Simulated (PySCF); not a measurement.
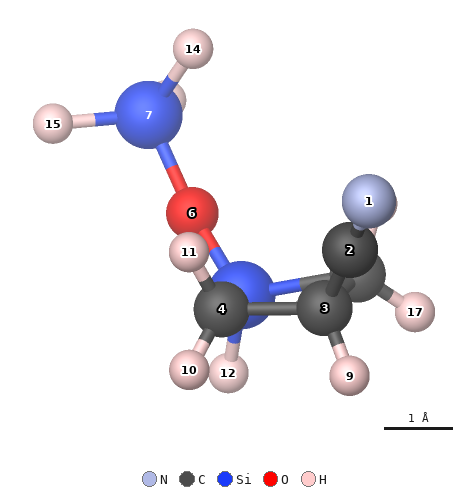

The structure (ball-and-stick view, seen at a tilt; atoms are numbered from 1 in the order of the input). Bond lengths as drawn: C–C 1.43 to 1.55 Å, C–H 1.09 Å, C–N 1.14 Å, C–Si 1.91 Å, H–Si 1.46 Å and O–Si 1.61 to 1.63 Å.

**Run report: C4H9NOSi2, NMR shielding calculation**

- system: C4H9NOSi2, SMILES N#C[C@H]1C[Si@@H](O[SiH3])C1
- method: GIAO mPW1PW91/pcSseg-1 NMR shielding, non-relativistic, IEF-PCM chloroform (PySCF 2.14.0)

The geometry comes from this level: GFN2-xTB. It belongs to a series of runs on one base structure; here: solvent chloroform; mPW1PW91/pcSseg-1; conv 1e-07. Figures and captions count atoms from 1; the log counts them from 0 in places.

### Input file
```
{"job": {"kind": "nmr", "xc": "mPW1PW91", "basis": "pcSseg-1", "solvent": "chloroform", "pop": false, "scf": {"conv": 1e-07}}, "charge": 0, "multiplicity": 1}
N     -3.027228    -1.661731     1.552337
C     -2.403463    -1.300951     0.662635
C     -1.584993    -0.828027    -0.414830
C     -1.254485     0.683123    -0.303652
Si     0.585425     0.320537    -0.670030
O      1.697968     0.850588     0.367312
Si     2.431928     1.281558     1.758248
C     -0.151381    -1.420260    -0.392631
H     -2.082738    -1.047858    -1.362200
H     -1.827153     1.297176    -0.993975
H     -1.446388     1.055199     0.702469
H      1.102777     0.653825    -1.990177
H      3.836519     0.957442     1.531728
H      1.844734     0.505373     2.846995
H      2.187462     2.713947     1.907032
H      0.080113    -1.854818     0.579528
H      0.003907    -2.193091    -1.141238
```

The first line tells a small driver script what to run in PySCF; the rest is the geometry in Å.

Run as:
```bash
OMP_NUM_THREADS=1 python <driver script> task.json out
```

### The program's output
```
final grid: 139232 points
cycle   1  E = -866.6038292012  dE =  1.021e+00  |g| = 8.714e-01  |ddm| = 3.882e+00
cycle   2  E = -866.3542412138  dE =  2.496e-01  |g| = 1.428e+00  |ddm| = 1.808e+00
cycle   3  E = -866.7400763649  dE = -3.858e-01  |g| = 1.782e-01  |ddm| = 1.263e+00
cycle   4  E = -866.7462172789  dE = -6.141e-03  |g| = 7.965e-02  |ddm| = 1.864e-01
cycle   5  E = -866.7474338620  dE = -1.217e-03  |g| = 3.147e-02  |ddm| = 7.556e-02
cycle   6  E = -866.7476316528  dE = -1.978e-04  |g| = 5.372e-03  |ddm| = 2.538e-02
cycle   7  E = -866.7476380058  dE = -6.353e-06  |g| = 1.113e-03  |ddm| = 5.112e-03
cycle   8  E = -866.7476382995  dE = -2.937e-07  |g| = 2.096e-04  |ddm| = 1.267e-03
cycle   9  E = -866.7476383096  dE = -1.011e-08  |g| = 5.336e-05  |ddm| = 2.556e-04
converged SCF energy = -866.7476383096

GIAO shielding tensors (ppm)
atom      isotropic    diamagn.    paramagn.     s11        s22        s33       span
  0 N      -10.875     342.251    -353.126   -163.679   -147.491    278.545    442.224
  1 C       53.001     260.051    -207.050    -70.880    -66.335    296.219    367.100
  2 C      172.811     256.252     -83.442    160.658    175.475    182.299     21.640
  3 C      154.173     256.636    -102.463    118.340    158.876    185.303     66.963
  4 Si     361.074     879.137    -518.063    322.576    336.242    424.404    101.829
  5 O      298.279     398.750    -100.472    229.358    316.136    349.342    119.984
  6 Si     387.785     879.514    -491.729    353.768    358.225    451.360     97.592
  7 C      154.587     256.531    -101.945    118.001    159.321    186.438     68.437
  8 H       28.949      29.551      -0.603     25.420     26.743     34.683      9.263
  9 H       29.536      31.515      -1.979     25.314     27.617     35.676     10.363
 10 H       29.553      33.456      -3.902     26.506     28.656     33.498      6.992
 11 H       26.467      29.111      -2.644     21.920     25.545     31.935     10.015
 12 H       26.669      28.189      -1.519     23.078     24.986     31.943      8.865
 13 H       26.510      30.256      -3.747     22.831     25.831     30.867      8.036
 14 H       26.637      28.830      -2.193     23.220     25.023     31.670      8.450
 15 H       29.516      33.286      -3.771     26.504     28.610     33.434      6.930
 16 H       29.552      31.396      -1.845     25.307     27.590     35.758     10.451
```

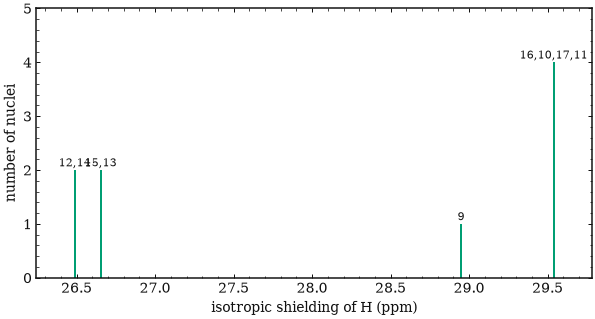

Isotropic shieldings of the hydrogen nuclei in this fixed geometry, labelled by atom number; shielding grows to the right, so chemical shift grows to the left. The least shielded is H12 (26.5 ppm), the most shielded H11 (29.6 ppm).

### Results in brief

| quantity | value |
| --- | --- |
| outcome | converged |
| total energy | −866.747638 hartree |
| HOMO | −8.03 eV |
| LUMO | 0.29 eV |
| dipole moment | 4.70 D |
| isotropic shielding, N | −10.9 ppm |
| isotropic shielding, C | 53.0 to 172.8 ppm |
| isotropic shielding, Si | 361.1 to 387.8 ppm |
| isotropic shielding, O | 298.3 ppm |
| isotropic shielding, H | 26.5 to 29.6 ppm |
| hardware | 1 CPU thread, shared host |
| wall time | 97 s |
| peak memory | 1.1 GiB |

Settings chosen away from the usual ones: solvent chloroform; mPW1PW91/pcSseg-1; conv 1e-07.
